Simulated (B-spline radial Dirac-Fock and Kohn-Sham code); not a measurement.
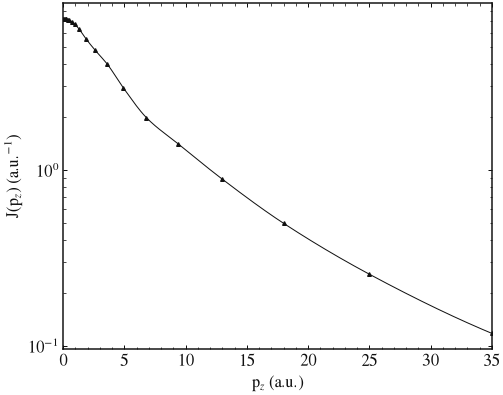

The total Compton profile J(pz). It refers to Hs¹²⁺ in the configuration [Rn] 5f10. Computed with a B-spline radial atomic code: the impulse approximation on the Dirac–Fock momentum density (average of configuration).

Question: What is the peak value?

Answer: J(0) = 7.22 a.u.⁻¹.

Question: What is the half width at half maximum?

Answer: About 4.1 a.u.

Question: What is the area under the whole profile, from −∞ to ∞?

Answer: 96, the number of electrons.
